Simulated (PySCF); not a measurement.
Input file:

```
{"job": {"kind": "uv", "xc": "PBE0", "basis": "def2-SVPD", "nstates": 8, "ntriplets": 3}, "charge": 0, "multiplicity": 1}
C     -1.895458    -0.986420    -0.077212
C     -0.441638    -0.685176     0.019936
C      0.093089     0.547878    -0.052932
O      1.414812     0.866518     0.038556
C      2.339786    -0.172804     0.239081
C     -0.751114     1.732234    -0.252864
O     -1.930761     1.802536    -0.366847
F     -0.013596     2.871757    -0.306087
H     -2.441352    -0.513688     0.738488
H     -2.317325    -0.586099    -0.997688
H     -2.063337    -2.058717    -0.041506
H      0.213681    -1.531320     0.163358
H      3.313628     0.310091     0.290465
H      2.329144    -0.884386    -0.592951
H      2.146027    -0.704413     1.176291
```

Run with:

```sh
OMP_NUM_THREADS=1 python probes_run.py task.json out
```

Geometry: GFN2-xTB.

Theory: PySCF, PBE0/def2-SVPD, SCF density, gas phase.

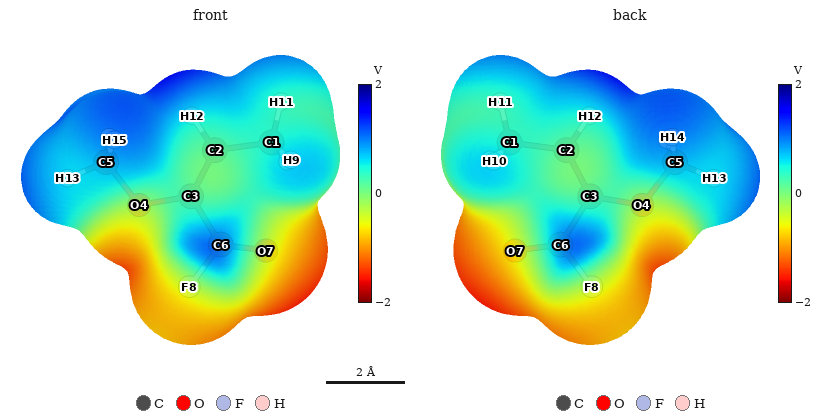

C5H7FO2 (SMILES C/C=C(/OC)C(=O)F). The electrostatic potential painted on the density surface at 0.002 e/bohr³, seen from the front and from behind; red is negative and blue positive.

> Which sites attract a positive test charge, and which a negative one?

A positive charge is drawn to the negative regions and a negative charge to the positive ones. The most negative region (about −1.5 V) lies over O7, the most positive (about +1.4 V) over H12. O7 is a likely acceptor of a hydrogen bond.

Time and hardware: the TDDFT PBE0/def2-SVPD run behind this (15 atoms in its input) took 47 s on one thread of Arm Neoverse V1, with a peak memory of 0.84 GiB. The host was shared with other jobs, which can slow a run.
